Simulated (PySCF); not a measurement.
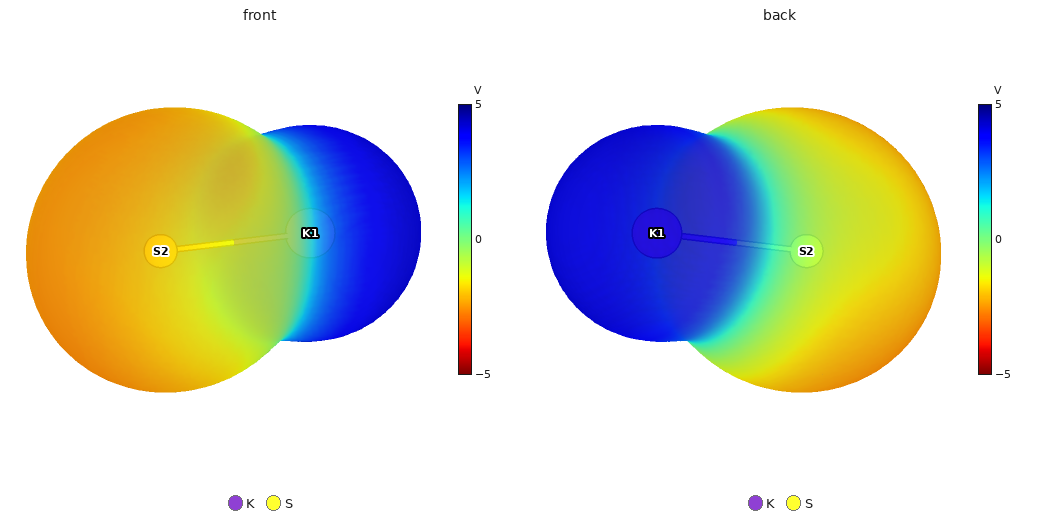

Figure. KS (doublet). The molecular electrostatic potential painted on the density surface at 0.002 e/bohr³, seen from the front and from behind; red is negative and blue positive.

The calculation used PBE0/x2c-TZVPPall, spin-free X2C-1e, Gaussian nucleus, at a bond length of 2.832 Å (PySCF).

```xyz
2

K     0.0000    0.0000   -1.2764
S     0.0000    0.0000    1.5556
```

**Describe the electrostatic potential map.**

The most negative region (about −2.6 V) lies over S2, the most positive (about +4.2 V) over K1.
